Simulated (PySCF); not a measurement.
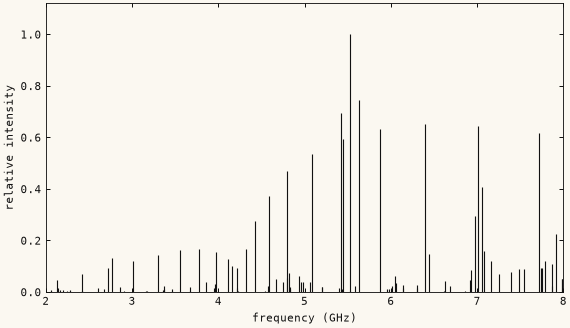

Simulated rotational absorption lines between 2 and 8 GHz at 5 K: rigid rotor with the equilibrium constants and dipole of one optimised conformer (PBE0-D3(BJ)/def2-SVP, PySCF 2.14.0), commonest isotopes; no centrifugal distortion, hyperfine structure, internal rotation or nuclear-spin weights; lines within 1 MHz of each other are summed.

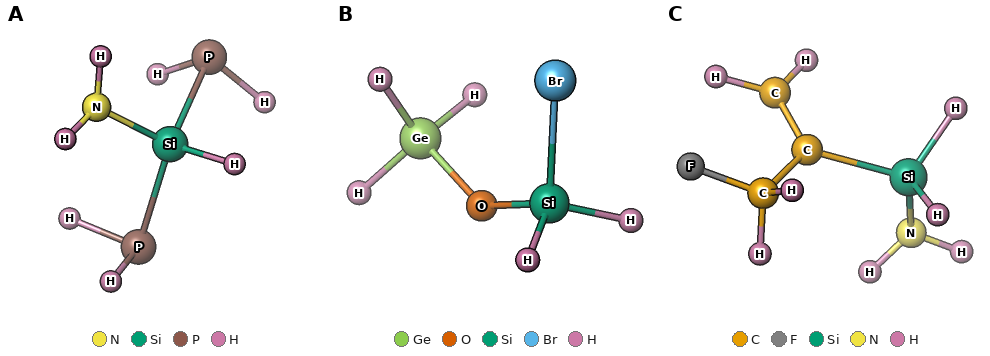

### Which molecule gives this spectrum? The candidates are drawn in the second picture.

Structure C, C₃H₈FNSi, SMILES C=C(CF)[SiH2]N. Rotational constants A, B, C = 5.649, 1.432, 1.330 GHz, |μa|, |μb|, |μc| = 1.73, 1.04, 0.75 D.

Caveats: coarse grid, loose stop and no frequency check, small forces are noise and the end may be a saddle.

Time and hardware: 3 timed runs behind this (PBE0-D3(BJ)/def2-SVP geometry optimisation; inputs of 9 to 14 atoms) took 30 to 74 s of wall time each, on one thread of Arm Neoverse V2. The hosts were shared, so the times are rough.
